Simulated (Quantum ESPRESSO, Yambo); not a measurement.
# A GW chain in Yambo: HfS2 (1T monolayer), part 3 of 3

How does a plane-wave GW calculation on HfS2 (1T monolayer) run from the first input to the gap?

Quantum ESPRESSO 7.5 and Yambo 5.3.0; PBE and many-body steps on it, plane waves. Known limits of the many-body steps: not at the basis limit; no spin-orbit coupling.

So far. Step 4 (Bands along the symmetry lines): The gap is 1.346 eV, −0.019 eV from the run before at this level. Step 5 (Empty states on the mesh, 6×6×1 mesh, 138 bands): On this mesh the gap is 1.346 eV.

### Step 7. Screening and self-energy, 6×6×1 mesh, 138 bands, screening to 129.3 eV

G0W0 replaces the xc potential by the self-energy, built once from these orbitals. Only a window of levels is corrected, while the sums run over the empty bands that the input names.

This step: G0W0 on PBE, plane waves, norm-conserving pseudopotentials.

Contents of gw1.in:

```
HF_and_locXC
gw0
dyson
ppa
em1d
rim_cut
rim_w
RandQpts= 3000000
RandGvec= 100 RL
CUTGeo= "slab z"
RandGvecW= 9 RL
EXXRLvcs= 50 Ry
VXCRLvcs= 200 Ry
Chimod= "HARTREE"
% BndsRnXp
 1 | 138 |
%
NGsBlkXp= 9.5 Ry
% LongDrXp
 1 | 1 | 0 |
%
% GbndRnge
 1 | 138 |
%
DysSolver= "n"
ExtendOut
PPAPntXp= 27.21138 eV
% QPkrange
 1 | 1 | 11 | 14 |
 4 | 4 | 11 | 14 |
%
```

Launch:

```bash
$ OMP_NUM_THREADS=2 mpirun -n 8 yambo -F gw1.in -J gw1 -C gw1 > gw1.log
```

What it wrote:

```text
 Yambo, version 5.3.0

 [02] CORE Variables Setup
 =========================

  [... cell, symmetries and grids as in the set-up ...]

  [02.05] Energies & Occupations
  ==============================

  [X] === General ===
  [X] Electronic Temperature                        :  0.000000  0.000000 [eV K]
  [X] Bosonic    Temperature                        :  0.000000  0.000000 [eV K]
  [X] Finite Temperature mode                       : no
  [X] El. density                                   :  0.12974E+24 [cm-3]
  [X] Fermi Level                                   : -1.511727 [eV]

  [X] === Gaps and Widths ===
  [X] Conduction Band Min                           :  1.346225 [eV]
  [X] Valence Band Max                              :  0.000000 [eV]
  [X] Filled Bands                                  :  12
  [X] Empty Bands                                   :   13  138
  [X] Direct Gap                                    :  2.102993 [eV]
  [X] Direct Gap localized at k                     :  1
  [X] Indirect Gap                                  :  1.346225 [eV]
  [X] Indirect Gap between kpts                     :   1   4
  [X] Last valence band width                       :  1.718064 [eV]
  [X] 1st conduction band width                     :  1.458945 [eV]

 [03] Transferred momenta grid and indexing
 ==========================================

 IBZ Q-points                                      :   7
 BZ  Q-points                                      :   36

 K/Q-points units:
 rlu = crystal or reduced units; cc = cartesian coordinates; iku = interal k-units

 Q [1]          [rlu]:  0.000000  0.000000  0.000000
 Q [2]          [rlu]: -0.90963E-17  0.16667       0.0000
 Q [3]          [rlu]: -0.18193E-16  0.33333       0.0000
 Q [4]          [rlu]:  0.27289E-16 -0.50000       0.0000
 Q [5]          [rlu]:  0.166667  0.166667  0.000000
 Q [6]          [rlu]:  0.166667  0.333333  0.000000
 Q [7]          [rlu]:  0.333333  0.333333  0.000000

 [04] Coloumb potential Random Integration (RIM)
 ===============================================

 Performing RIM of v_slab

  [04.01] RIM initialization
  ==========================

  * Diagonal components only detected *

  8 x (sBL volume)        :  0.044156 [a.u.]
  sBZ random points       :  3000000
  Points outside the sBZ  :  24000829
  RL volume               :  0.198702 [a.u.]
  Integrated volume       :  0.198695 [a.u.]

  [04.02] RIM integrals
  =====================

  Gamma point sphere radius             :  0.041121 [a.u.]
  Points outside the sphere             :  2398884
  [Int_sBZ(q=0) 1/q^2]*(Vol_sBZ)^(-1/3) =:  7.558993
                                 should be <:  7.795600

  Summary of Coulomb integrals for non-metallic bands |Q|[au] RIM/Bare

  Q [1] 0.100000E-4 0.969649 * Q [2] 0.175127 1.032482
  Q [5] 0.303329 1.033839 * Q [3] 0.350254 1.028961
  Q [6] 0.463343 1.019135 * Q [4] 0.525382 1.015247
  Q [7] 0.606659 1.011640
  Non-periodic chartesian directions : none
  Optical renormalization            :  30.23562 [au]
  Polarizability dimension           : length

 [05] Coloumb potential CutOffslab
 =================================

 Cut directionsZ
 Slab Cutoff:Z
 Symmetry test passed : yes

 [06] Dipoles
 ============

  [06.01] Setup: observables and procedures
  =========================================

  [WARNING] [x,Vnl] slows the Dipoles computation. To neglect it rename the ns.kb_pp file

 [07] Dynamic Dielectric Matrix (PPA)
 ====================================

 [SLK-Inversion]  Pools        :  2
 [SLK-Inversion]  BLACS grid   :  2  2

 [WR./gw1//ndb.pp]---------------------------------------------------------------
  Brillouin Zone Q/K grids (IBZ/BZ)                :    7   36    7   36
  RL vectors                                       :   9475 [WF]
  Coulomb cutoff potential                         : slab z
  Electronic Temperature                           :  0.000000 [K]
  Bosonic    Temperature                           :  0.000000 [K]
  PPA    diel. fun.  energies                      : Perdew, Burke & Ernzerhof(X)+Perdew, Burke & Ernzerhof(C)
  wavefunctions                                    : Perdew, Burke & Ernzerhof(X)+Perdew, Burke & Ernzerhof(C)
  Global Gauge                                     : length
  X matrix size                                    :   703
  X band range                                     :    1  138
  X e/h energy range                               : -1.000000 -1.000000 [eV]
  X Time ordering                                  : R
  X Hxc Kernel                                     : HARTREE
  X Drude frequency                                :  0.000000  0.000000
  X poles                                          :  100.0000 [o/o]
  RL vectors in the sum                            :   9475
  [r,Vnl] included                                 : yes
  Field direction                                  :  0.707107E-5  0.707107E-5   0.00000
  BZ energy Double Grid                            : no
  BZ energy DbGd points                            : 0
  BZ Q point size factor                           : -1.000000
  X Optical Averaged directions                    : none

 [08] Local Exchange-Correlation + Non-Local Fock
 ================================================

 [VXC] Plane waves :   59669
 [EXS] Plane waves :   7491

 QP @ state[ 1 ] K range:  1  1
 QP @ state[ 1 ] b range:  11  14
 QP @ state[ 2 ] K range:   4   4
 QP @ state[ 2 ] b range:  11  14

 [xc] Functional : Perdew, Burke & Ernzerhof(X)+Perdew, Burke & Ernzerhof(C)
 [xc] LIBXC used to calculate xc functional
  PP Number of Atomic Species                      :  2
  NLCC RL compoments                               :   59669
  PP Number of Atomic Species                      :  2
  NLCC RL compoments                               :   59669

 [xc] E_xc :  -10.51335 [Ha]
      E_xc :  -21.02671 [Ry]

  Local XC kind (lXC) : Perdew, Burke & Ernzerhof(X)+Perdew, Burke & Ernzerhof(C)
  Non-Local XC kind (nlXC) : Hartree-Fock

  Corrections @ K [1] :  [eV]
 <11|nlXC|11> = -16.01756  0.13692E-17 <11|lXC|11> = -13.58853  0.000000
 <12|nlXC|12> = -16.01756  0.60134E-17 <12|lXC|12> = -13.58853  0.000000
 <13|nlXC|13> = -7.916893 -0.52707E-18 <13|lXC|13> = -13.30465  0.11801E-16
 <14|nlXC|14> = -7.916887  0.29675E-17 <14|lXC|14> = -13.30466  0.000000

  Corrections @ K [4] :  [eV]
 <11|nlXC|11> = -15.80818  0.30150E-17 <11|lXC|11> = -12.60521  0.000000
 <12|nlXC|12> = -16.18650  0.51708E-17 <12|lXC|12> = -13.17701 -0.18882E-15
 <13|nlXC|13> = -7.892170  0.43779E-17 <13|lXC|13> = -12.36420  0.000000
 <14|nlXC|14> = -7.924329 -0.10861E-17 <14|lXC|14> = -14.58429  0.000000

 [09] Dyson equation: Newton solver
 ==================================

  [09.01] RIM-W interpolation
  ===========================

  [WARNING] RIM-W works only for 2D semiconductors with slab cutoff
  Found compatible q grid: 2D
  q_min[ 1 ]:  0.16667      0.14154E-11   0.0000     [rlu]
   0.166667  0.083333  0.000000 [iku]
  q_min[ 2 ]:  0.37682E-16  0.16667       0.0000     [rlu]
   0.37682E-16  0.16667       0.0000     [iku]
  G-vectors :   9
  G-vectors loaded:   63
  Number of interpolated frequencies:  2

  Evaluating coefficients q = 0
  Evaluating coefficients q = 0

  [09.02] RIM-W integrals
  =======================

  8 x (sBL volume)        :  0.044156 [a.u.]
  sBZ random points       :  3000000
  Points outside the sBZ  :  24000829
  RL volume               :  0.198702 [a.u.]
  Integrated volume       :  0.198695 [a.u.]

  [09.03] RIM integrals
  =====================

  Comparison between head Wc = W - v averages: < Wc > [au] RIM-W/RIM

   < -Wc [Q = 1] > 0.315647E-1 0.365220E-4 * < -Wc [Q = 2] > 0.004664 0.004479
   < -Wc [Q = 3] > 0.840520E-3 0.823745E-3 * < -Wc [Q = 4] > 0.288658E-3 0.285692E-3
   < -Wc [Q = 5] > 0.001223 0.001193 * < -Wc [Q = 6] > 0.405175E-3 0.400479E-3
   < -Wc [Q = 7] > 0.195778E-3 0.194427E-3

  Comparison between head Wc = W - v averages: < Wc > [au] RIM-W/RIM

   < -Wc [G = 1,G`=0] > 0.315647E-1 0.365220E-4 * < -Wc [G = 2,G`=0] >-0.002124 0.000000
   < -Wc [G = 3,G`=0] >-0.002124 0.000000 * < -Wc [G = 4,G`=0] > 0.509018E-4  0.00000
   < -Wc [G = 5,G`=0] > 0.508819E-4  0.00000 * < -Wc [G = 6,G`=0] > 0.113970E-3  0.00000
   < -Wc [G = 7,G`=0] > 0.114005E-3  0.00000 * < -Wc [G = 8,G`=0] >-0.330099E-4  0.00000
   < -Wc [G = 9,G`=0] >-0.330161E-4  0.00000

 [10] G0W0 (W PPA)
 =================

 [  GW  ] Bands range     :    1  138
 [GW/PPA] G damping       :  0.100000 [eV]

 QP @ state[ 1 ] K range:  1  1
 QP @ state[ 1 ] b range:  11  14
 QP @ state[ 2 ] K range:   4   4
 QP @ state[ 2 ] b range:  11  14

  Sc/G bands                                       :    1  138
  Sc/G damping                                     :  0.100000 ev
  Sc bands terminator                              : no
  Sx RL components                                 :   7491

  QP @ state[ 1 ] K range                          :  1  1
  QP @ state[ 1 ] b range                          :  11  14
  QP @ state[ 2 ] K range                          :   4   4
  QP @ state[ 2 ] b range                          :  11  14
  GF energies kind                                 : Perdew, Burke & Ernzerhof(X)+Perdew, Burke & Ernzerhof(C)
  GF WF`s kind                                     : Perdew, Burke & Ernzerhof(X)+Perdew, Burke & Ernzerhof(C)
  Xs energies kind                                 : Perdew, Burke & Ernzerhof(X)+Perdew, Burke & Ernzerhof(C)
  Xs WF`s kind                                     : Perdew, Burke & Ernzerhof(X)+Perdew, Burke & Ernzerhof(C)

 [14] Game Over & Game summary
```

Numbers from this step:

| Property | Result |
| --- | --- |
| G0W0 gap on the points computed | 2.995 eV |
| starting gap on the mesh | 1.346 eV |
| k of the valence top | 0, 0, 0 |
| k of the conduction bottom | 0, -0.5, 0 |
| least direct G0W0 gap on the computed points | 3.994 eV |
| Z at the valence top | 0.7571 |
| Z at the conduction bottom | 0.7723 |

The gap on the mesh goes from 1.35 eV to 2.99 eV, a correction of +1.65 eV.

Limits: finite bands, cutoff and mesh; no spin-orbit coupling. v1 is the top filled band, c1 the lowest empty one. Levels before and after the correction, in eV, zero at the valence-band top of each column:

```tsv
	conduction bottom	valence top
Kohn-Sham	1.35	0.00
G0W0	2.99	0.00
```

```tsv
	level	energy (eV)
Kohn-Sham	Γ v2-v1	0.000
Kohn-Sham	Γ c1-c2	2.103
Kohn-Sham	(0 -0.5 0) v2	-1.228
Kohn-Sham	(0 -0.5 0) v1	-1.046
Kohn-Sham	(0 -0.5 0) c1	1.346
Kohn-Sham	(0 -0.5 0) c2	4.109
G0W0	Γ v2-v1	0.000
G0W0	Γ c1-c2	3.994
G0W0	(0 -0.5 0) v2	-1.394
G0W0	(0 -0.5 0) v1	-1.153
G0W0	(0 -0.5 0) c1	2.995
G0W0	(0 -0.5 0) c2	6.234
```

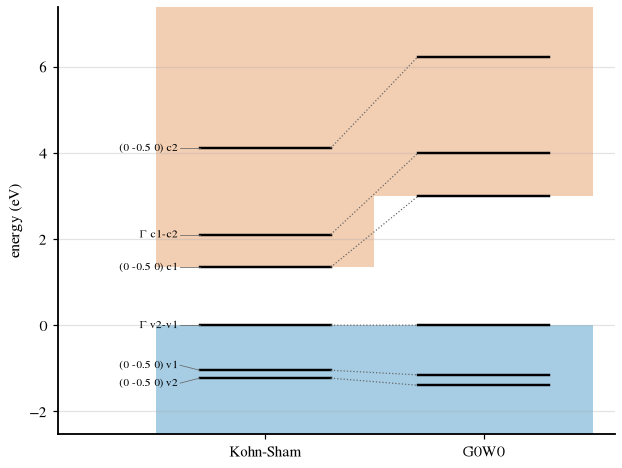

Levels before and after the correction. Shaded: valence and conduction bands.

### Step 8. Where the time went

Times are wall times on the hardware named with each run, good to a factor of about two.

```tsv
step	time	memory (GiB)
relaxation	62 s	1.5
ground state	4.8 s	1.1
bands along the symmetry lines	4.4 s	1.3
empty states on the mesh	6.8 s	1.2
```

### Step 9. Outcome

```
PBE gap              : 1.35 eV, indirect
G0W0 gap on the mesh : 2.99 eV
GW settings          : 6×6×1 mesh, 138 bands, screening to 129.3 eV, Godby-Needs plasmon pole
known limits         : not at the basis limit; no spin-orbit coupling
```

G0W0 moves the gap on the mesh from 1.35 eV to 2.99 eV (+1.65 eV), with Z of 0.76 and 0.77 at the edges. Only 2 of the mesh's irreducible points were corrected, so a valley elsewhere could overtake. The dearest step here is «screening and self-energy». Bands and cutoff are finite, so the gap is not at the basis limit. The miss can reach some tenths of an eV and take either sign; the mesh is an error of its own. In the G0W0 run levels were corrected at 2 k points alone, so a gap called «on the mesh» is the least over those, and an edge elsewhere would be missed. The many-body steps are scalar-relativistic: spin-orbit coupling is not in them.

[Paths, hosts, dates, memory and timing lines, banners, echoed tables and standing remarks are left out of the program output.]

[Logs are printed without paths, hosts, clocks, repeated set-up lines and the standing remarks that a program may print on its own settings, such as how far it seeks lower states.]

[Runs of the session that timed out or met a known fault of the program may be left out.]

[Hosts, paths, dates, database ids (printed as entryN), source tags and the programs' standing remarks are cut or masked in the printed files.]
